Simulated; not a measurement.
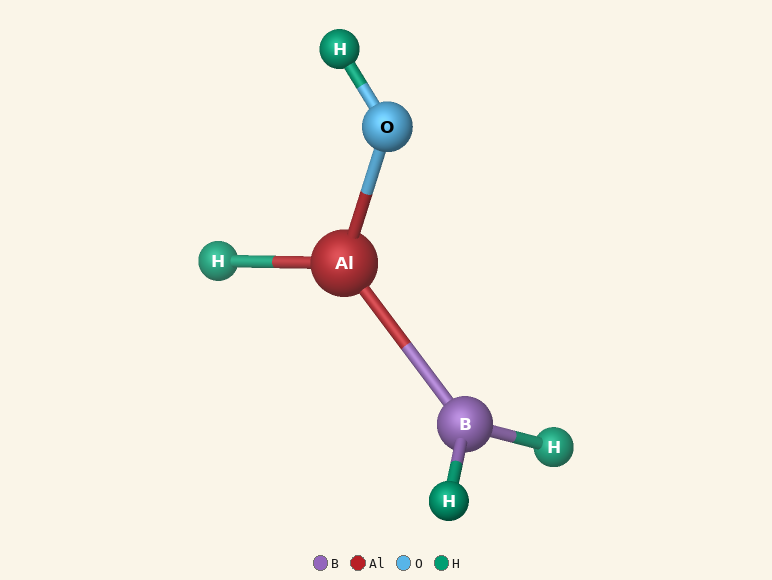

A ball-and-stick model of a molecule.

Count the atoms of each element.

Answer. AlBH4O, 7 atoms: 1 aluminium, 1 boron, 4 hydrogen and 1 oxygen.

Count the bonded pairs by element.

Answer. 2 B–H, 1 Al–B, 1 Al–O, 1 Al–H, 1 O–H. Sticks follow a distance rule.

The parts below concern this one geometry. Atoms keep their numbers from picture to picture. Computed geometry: PBE0-D4/def2-TZVP optimisation. No frequency run is at hand to confirm it as a minimum.

**Geometry**

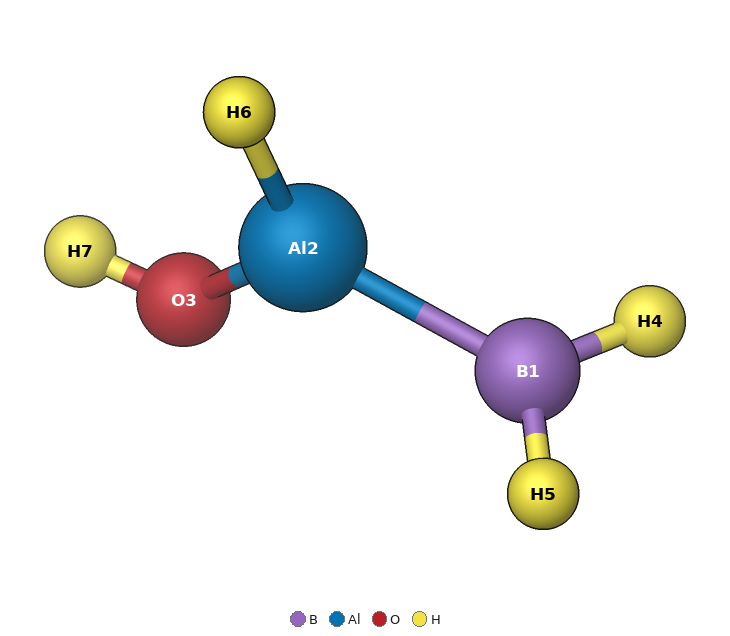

The atoms are numbered. No frequency run is at hand to confirm it as a minimum.

Give these bond angles: Al2–B1–H4, H4–B1–H5, B1–Al2–O3, B1–Al2–H6, O3–Al2–H6, Al2–O3–H7.

```
    angle  degrees
Al2–B1–H4    122.7
 H4–B1–H5    114.5
B1–Al2–O3    116.5
B1–Al2–H6    125.1
O3–Al2–H6    118.4
Al2–O3–H7    123.1
```

**Charges**

The questions are on Mulliken charges. No frequency run is at hand to confirm it as a minimum. Method: RKS PBE0-D4/def2-TZVP.

Give the Mulliken charges atom by atom.

| atom | value (e) |
| --- | --- |
| B1 | −0.13 |
| Al2 | 0.42 |
| O3 | −0.56 |
| H4 | 0.03 |
| H5 | 0.03 |
| H6 | −0.11 |
| H7 | 0.31 |

**Dipole moment**

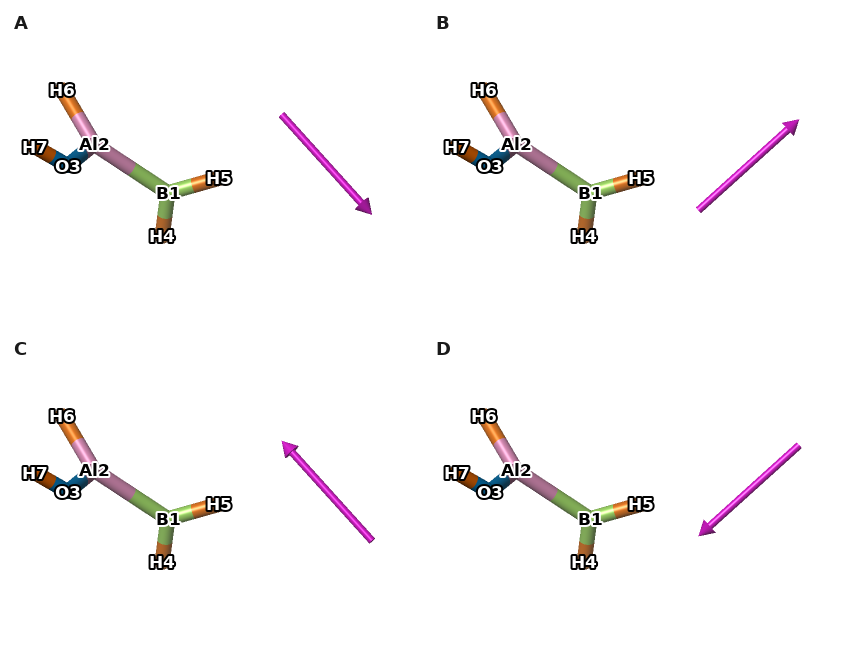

The same molecule four times, each with an arrow. No frequency run is at hand to confirm it as a minimum. Properties computed with RKS PBE0-D4/def2-TZVP.

Which arrow points along the dipole moment, from the negative to the positive end?

Answer. C. The dipole moment is 0.81 D; it points from the side of H4, H5 to the side of H6 (the outermost atoms at the two ends).

**Electronic properties**

No frequency run is at hand to confirm it as a minimum. Method: RKS PBE0-D4/def2-TZVPP.

What is the dispersion correction?

Answer. −7.1 kJ/mol.

Estimate the HOMO energy (Kohn–Sham orbital).

Answer. −7.51 eV.

What is the HOMO–LUMO gap?

Answer. 5.14 eV.

Mulliken values depend strongly on the basis set and can even reverse the polarity of a bond.

Wall-clock times with 7 atoms in the input: PBE0-D4/def2-TZVPP, 1.9 s; PBE0-D4/def2-TZVP, 13 s. They ran on 2 threads of Arm Neoverse V1. Launch command: `dft run in.yaml --threads 2 --pin off --events-out ev --progress --plain --max-ram 4352MiB`. The times give a sense of scale, and aren't a controlled comparison. The hosts were shared, so the times are rough. The program was a development build.
